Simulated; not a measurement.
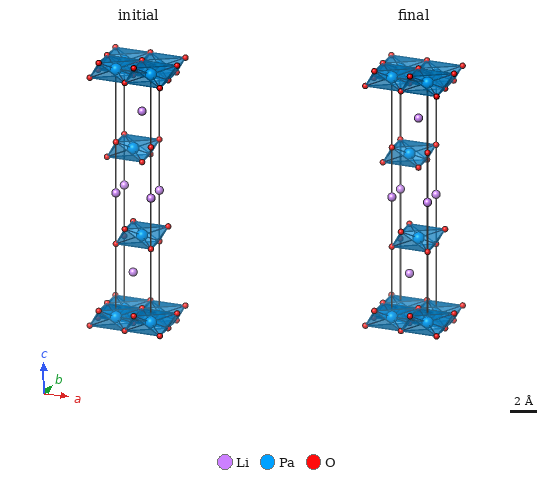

The structure of crystalline LiPaO$_{2}$ (built on the NaFeO2 type) (coarse preliminary run) before (left) and after (right) a relaxation, at one scale.

Style: polyhedral. Shown: the conventional cell (3 times the calculation's cell), slightly off an axis. Lengths and directions refer to the drawn axes.

Case: volume 18.119 Å^3/atom.

Method: DFT LDA, scalar-relativistic, plane waves, PAW. Settings: plane-wave cutoff 420 eV; k-point mesh 6 × 6 × 6; occupations gaussian; smearing width 0.05 eV; collinear spin; cell relaxed at fixed volume; force threshold 0.04 eV/Å; at most 40 steps.

**What changed between the two?**

Over 2 accepted moves (3 points after the start) the energy falls by 16.0 meV per atom. Largest force component: 0.43 eV/Å at the start, 0.0094 eV/Å at the end. Pressure: 5.59 GPa at the start and 0.22 GPa at the end. At 1 point the geometry stayed and the basis and grid were re-selected for the new cell (energy shift of 0.7 meV per atom at most each time). The largest moves relative to the cell, 0.031 Å, are those of O atoms. Li and Pa stay in place. The drawn cell changes at constant volume: a = b 3.581 → 3.641 Å (+1.7 %), c 19.581 → 18.933 Å (−3.3 %). Among the contacts that change: Pa–Pa 3.581 → 3.641 Å, O–Pa 2.200 → 2.235 Å. The space group stays R-3m (No. 166). Cost: 17 s on 4 threads of Arm Neoverse N1 (shared host), peak memory 0.46 GiB.
